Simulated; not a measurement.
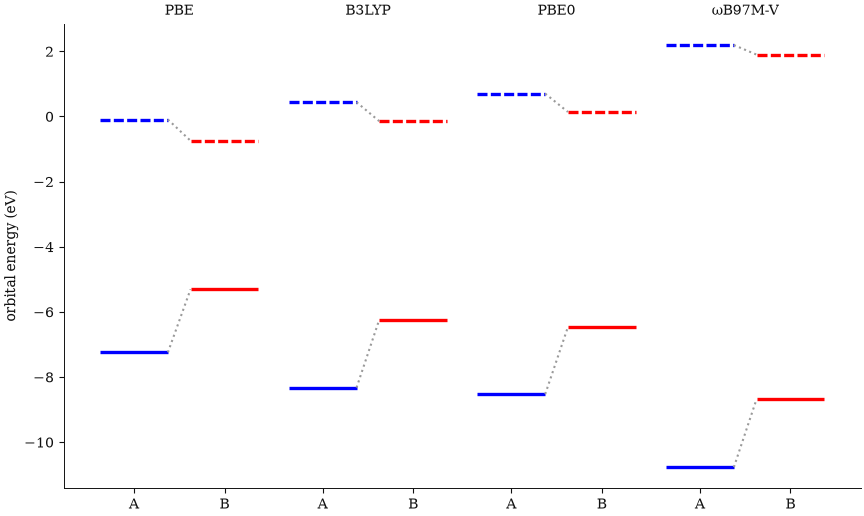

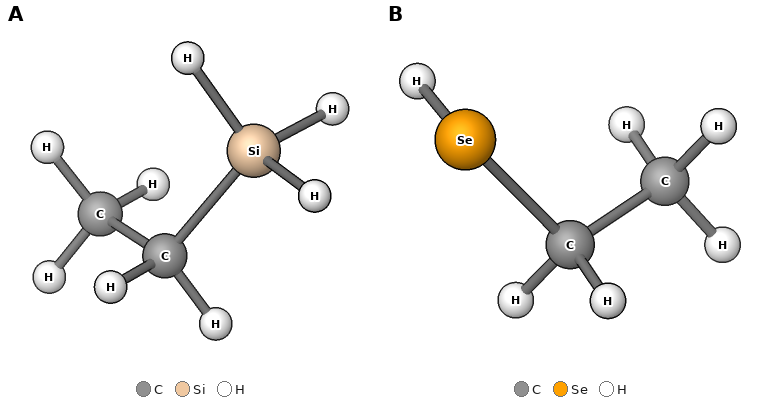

One change: A, C₂H₈Si (SMILES CC[SiH3]), becomes B, C₂H₆Se (SMILES CC[SeH]). SiH₃ on C is replaced by SeH. HOMO (solid) and LUMO (dashed) computed in def2-TZVPP at PBE0-D4/def2-TZVP geometries, both minima by their frequencies, gas phase. Empty levels above zero depend strongly on the basis.

Question: What does the change do to HOMO and LUMO?

Answer: PBE: the HOMO rises by 1.94 eV, the LUMO falls by 0.65 eV, and the separation goes from 7.15 to 4.56 eV. B3LYP: the HOMO rises by 2.08 eV, the LUMO falls by 0.58 eV, and the separation goes from 8.76 to 6.10 eV. PBE0: the HOMO rises by 2.05 eV, the LUMO falls by 0.56 eV, and the separation goes from 9.22 to 6.61 eV. ωB97M-V: the HOMO rises by 2.08 eV, the LUMO falls by 0.29 eV, and the separation goes from 12.96 to 10.58 eV.

Question: Do the functionals agree on the effect?

Answer: They agree on the direction for both levels; the HOMO shift lies between 1.94 and 2.08 eV and the LUMO shift between −0.65 and −0.29 eV, while the separations themselves differ by up to 6.0 eV between functionals.
